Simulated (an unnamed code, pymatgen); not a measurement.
## Powder indexing, worked

The list is the powder pattern of one crystalline phase, taken with neutrons of λ = 1.494 Å. It contains Tl, Y and Ge. Its calculated density is 8.46 g/cm³.

Simulated with pymatgen: kinematic powder neutron diffraction, constant wavelength, bound coherent scattering lengths of natural elements, Lorentz factor 1/(sin² θ cos θ), nuclear scattering alone; isotropic B of 0.14 Å² (Tl), 0.21 Å² (Y) and 0.25 Å² (Ge). Listed are lines of intensity 1 or more between 5° and 80°, the first 28.

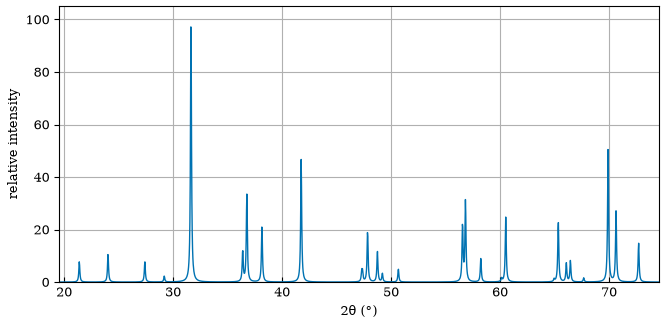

```csv
2θ (°),d (Å),I
21.394,4.0245,7.8
24.027,3.5888,10.7
27.406,3.1534,7.7
29.189,2.9646,2.2
31.640,2.7401,100.0
36.386,2.3925,11.9
36.763,2.3689,33.4
38.152,2.2856,21.5
41.752,2.0963,46.7
47.308,1.8619,3.5
47.380,1.8592,3.4
47.845,1.8422,19.4
48.747,1.8101,11.6
49.201,1.7944,3.2
50.668,1.7457,5.0
56.559,1.5767,21.8
56.828,1.5699,30.8
58.236,1.5351,9.0
60.142,1.4908,1.3
60.523,1.4823,24.7
64.965,1.3910,1.0
65.343,1.3838,23.2
66.082,1.3700,7.1
66.457,1.3632,8.1
67.676,1.3415,1.6
69.914,1.3038,51.0
70.643,1.2920,26.9
72.715,1.2601,14.9
```

Q: What are the crystal system, the lattice parameters and the possible space groups?

A cell with tetragonal axes accounts for every line: 1/d² = (h² + k²)/a² + l²/c². Least squares over the listed lines gives 1/a² = 0.056890 and 1/c² = 0.004853 Å⁻².

```
2θ (°)  1/d² obs  hkl  1/d² calc
21.394   0.06174  101    0.06174
24.027   0.07764  004    0.07764
27.406   0.10057  103    0.10056
29.189   0.11378  110    0.11378
31.640   0.13319  112    0.13319
36.386   0.17469  006    0.17469
36.763   0.17821  105    0.17821
38.152   0.19142  114    0.19142
41.752   0.22756  200    0.22756
47.308   0.28847  116    0.28847
47.380   0.28930  211    0.28930
47.845   0.29467  107    0.29467
48.747   0.30521  204    0.30520
49.201   0.31056  008    0.31057
```

(The table shows the first 14 lines; the rest index alike.) Cell: a = 4.1926 Å, c = 14.3553 Å; volume 252.3 Å³.

All indices obey h+k+l=2n, so the lattice is body-centred (I). The space group sets no further condition on zones or rows. Absences alone leave I4, I-4, I4/m, I422, I4mm, I-4m2, I-42m and I4/mmm; intensities must choose among them.

The cell's mass is ρV/1.6605 = 1286 u, which 2 × YTl2Ge2 (642.95 u each) matches.

Structure used (YTl₂Ge₂, I4/mmm (no. 139)):

```
site  atom  x    y       z
  4d    Tl  0  1/2     1/4
  2a     Y  0    0       0
  4e    Ge  0    0  0.4156
```

The structure is made up (other elements in a known structure type) and was relaxed with DFT (PBEsol) in that symmetry; it need not be stable.

What the underlying runs cost (YTl2Ge2), all on 4 threads of Intel Xeon Platinum 8375C at 2.90GHz (Ice Lake), shared host:

| program | run | level | atoms | k-mesh | cutoff | wall time |
| --- | --- | --- | --- | --- | --- | --- |
| pymatgen | neutron powder pattern | – | – | – | – | 1.6 s |
| unnamed code | cell relaxation | PBEsol | 5 | 8×8×8 | 420 eV | 40 s |

[Logs are printed without paths, hosts, clocks, repeated set-up lines and the standing remarks that a program may print on its own settings, such as how far it seeks lower states.]

[A formula made up here can match a known compound.]
